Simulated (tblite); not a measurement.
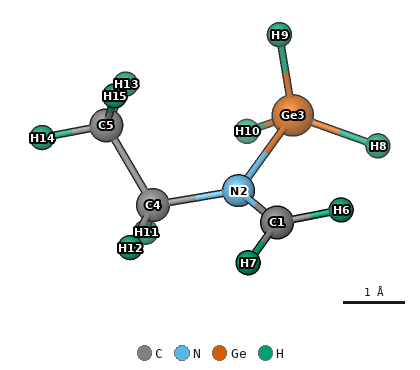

The structure as given in the input (ball-and-stick view, seen at a tilt; atoms are numbered from 1 in the order of the input). Sticks mark near contacts. Bond lengths as drawn: C–C 1.52 Å, C–H 1.08 to 1.10 Å, C–N 1.26 to 1.44 Å, Ge–H 1.49 Å and Ge–N 1.99 Å.

**Run report: C₃H₁₀GeN (charge +1), dissociation calculation**

System: C₃H₁₀GeN, charge +1, SMILES C=[N+]([GeH3])CC.
Method: IPEA1-xTB, U-SCC (tblite 0.8.0).

The geometry comes from this level: GFN2-xTB.

Input file (script.py):
```python
# IPEA1-xTB bond snapping energies
import json
import numpy as np
from tblite.interface import Calculator
from rdkit import Chem

mol = Chem.MolFromMolFile("molecule.sdf", removeHs=False, sanitize=False)
symbols = [a.GetSymbol() for a in mol.GetAtoms()]
numbers = np.array([a.GetAtomicNum() for a in mol.GetAtoms()])
positions = mol.GetConformer().GetPositions() / 0.52917721

def run(atoms, charge, uhf):
    calculator = Calculator("IPEA1-xTB", numbers[atoms], positions[atoms], charge=charge, uhf=uhf)
    calculator.set("verbosity", 0)
    calculator.add("spin-polarization", 1.0)
    return calculator.singlepoint()

res = run(list(range(len(numbers))), 1, 0)
a, b = [0, 1, 2, 3, 4, 5, 7, 8, 9, 10, 11, 12, 13, 14], [6]  # atoms on either side of the bond
channels = [[1, 1, 0, 1]]  # charge and unpaired electrons of a, then of b
print(f"whole molecule: E = {res.get('energy'):.8f} Eh")
print("fragment a:", " ".join(symbols[i] for i in a), "  fragment b:", " ".join(symbols[i] for i in b))
de = []
for qa, na, qb, nb in channels:
    ea, eb = run(a, qa, na).get("energy"), run(b, qb, nb).get("energy")
    de.append(float(ea + eb - res.get("energy")))
    print(f"a({qa:+d}, {na}) + b({qb:+d}, {nb}): E(a) = {ea:.6f}, E(b) = {eb:.6f} Eh, snapping energy {de[-1] * 27.211386:.3f} eV")
out = {k: np.asarray(res.get(k)).tolist() for k in ("energy", "gradient", "charges", "dipole", "orbital-energies", "orbital-occupations")}
out.update(symbols=symbols, positions=(positions * 0.529177210903).tolist(), snap=de)
json.dump(out, open("results.json", "w"))
```

File molecule.sdf:
```

     RDKit          3D

 15 14  0  0  0  0  0  0  0  0999 V2000
   -1.7826   -0.6578    0.2054 C   0  0  0  0  0  0  0  0  0  0  0  0
   -0.5868   -0.2667    0.3129 N   0  0  0  0  0  0  0  0  0  0  0  0
   -0.1403    1.4006    1.2966 Ge  0  0  0  0  0  4  0  0  0  0  0  0
    0.5058   -0.9812   -0.3023 C   0  0  0  0  0  0  0  0  0  0  0  0
    1.2403   -0.0768   -1.2853 C   0  0  0  0  0  0  0  0  0  0  0  0
   -2.5806   -0.0931    0.6721 H   0  0  0  0  0  0  0  0  0  0  0  0
   -2.0477   -1.5549   -0.3455 H   0  0  0  0  0  0  0  0  0  0  0  0
   -1.2537    1.4590    2.2868 H   0  0  0  0  0  0  0  0  0  0  0  0
   -0.1859    2.4359    0.2248 H   0  0  0  0  0  0  0  0  0  0  0  0
    1.2103    1.0738    1.8383 H   0  0  0  0  0  0  0  0  0  0  0  0
    1.1924   -1.2795    0.4973 H   0  0  0  0  0  0  0  0  0  0  0  0
    0.1377   -1.8795   -0.8048 H   0  0  0  0  0  0  0  0  0  0  0  0
    1.6737    0.7888   -0.7790 H   0  0  0  0  0  0  0  0  0  0  0  0
    2.0489   -0.6356   -1.7484 H   0  0  0  0  0  0  0  0  0  0  0  0
    0.5684    0.2670   -2.0689 H   0  0  0  0  0  0  0  0  0  0  0  0
  2  1  2  0
  3  2  1  0
  4  2  1  0
  5  4  1  0
  6  1  1  0
  7  1  1  0
  8  3  1  0
  9  3  1  0
 10  3  1  0
 11  4  1  0
 12  4  1  0
 13  5  1  0
 14  5  1  0
 15  5  1  0
M  CHG  1   2   1
M  END
$$$$
```

Hardware: 1 thread of AMD EPYC (Zen 3), 189 GiB of memory available, shared host.

Launch command:
```bash
python script.py
```

Log:
```
whole molecule: E = -18.49959236 Eh
fragment a: C N Ge C C H H H H H H H H H   fragment b: H
a(+1, 1) + b(+0, 1): E(a) = -17.809018, E(b) = -0.422487 Eh, snapping energy 7.295 eV
```

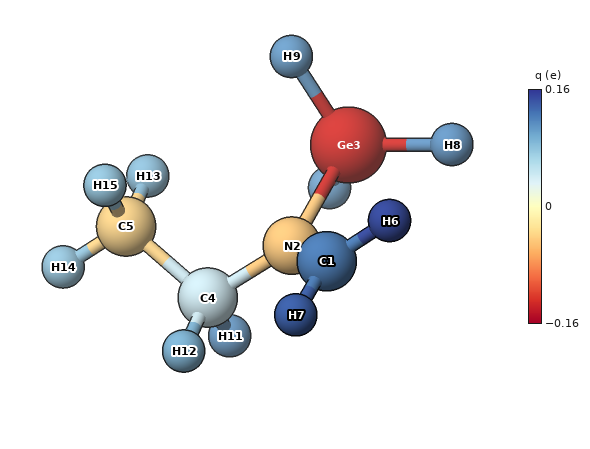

Mulliken charges, as the colour of each atom (ball-and-stick view, seen at a tilt; atoms are numbered from 1 in the order of the input). By element: C −0.04 to +0.12, N −0.05, Ge −0.13 and H +0.08 to +0.15 e.

Summary:

```tsv
quantity	value
outcome	converged
total energy	−18.499592 hartree
basis functions	49
largest force	0.621 eV/Å
HOMO	−17.64 eV
LUMO	−12.21 eV
wall time	0.56 s
peak memory	0.069 GiB
```
